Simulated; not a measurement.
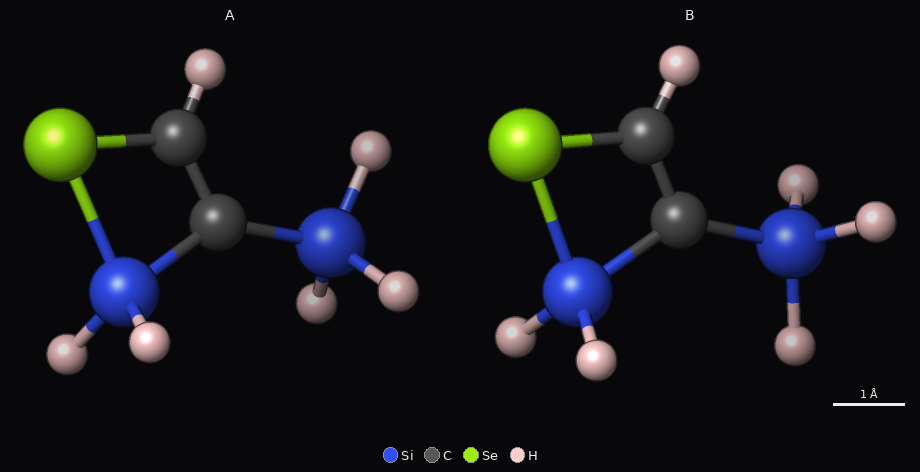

Two geometries of C₂H₆SeSi₂, drawn at one scale. One is the start of a relaxation, the other its converged end. A ball-and-stick model, seen at a tilt.

Method: RKS PBE0-D4/def2-TZVP. (force threshold 0.005 eV/Å; at most 150 steps)

**Which one is relaxed?**

Structure A is the relaxed one. The start comes from PBE-D4/def2-SVP. The energy falls by 2.22 kcal/mol in 20 accepted moves (22 points after the start). Largest force component: 0.65 eV/Å at the start, 0.0026 eV/Å at the end. The line search rejected the trial steps at points 7, 15 of the run, counted from 0. The atom that moves furthest after the best rigid fit is an H atom (1.08 Å). Largest moves by element: H 1.08 Å, C 0.29 Å, Se 0.23 Å, Si 0.21 Å. Among the contacts that change: Se–Si 2.341 → 2.307 Å, C–C 1.368 → 1.347 Å, H–Si 1.504 → 1.484 Å, C–Si 1.872 → 1.853 Å. Among the angles between lasting bonds that change: Si–C–Si 136.0° → 138.4°, Si–C–C 128.0° → 125.6°, C–Si–H 111.3° → 109.2°. Among other motions, torsion angles change about C–Si by about 55°.

The PBE0-D4/def2-TZVP relaxation behind this (11 atoms in its input) took 3.5 min of wall time on 4 threads of Arm Neoverse N1. The command was `dft run in.yaml --threads 4 --pin off --events-out ev --progress --plain --max-ram 10444MiB`. The host was shared, and the program was a development build.
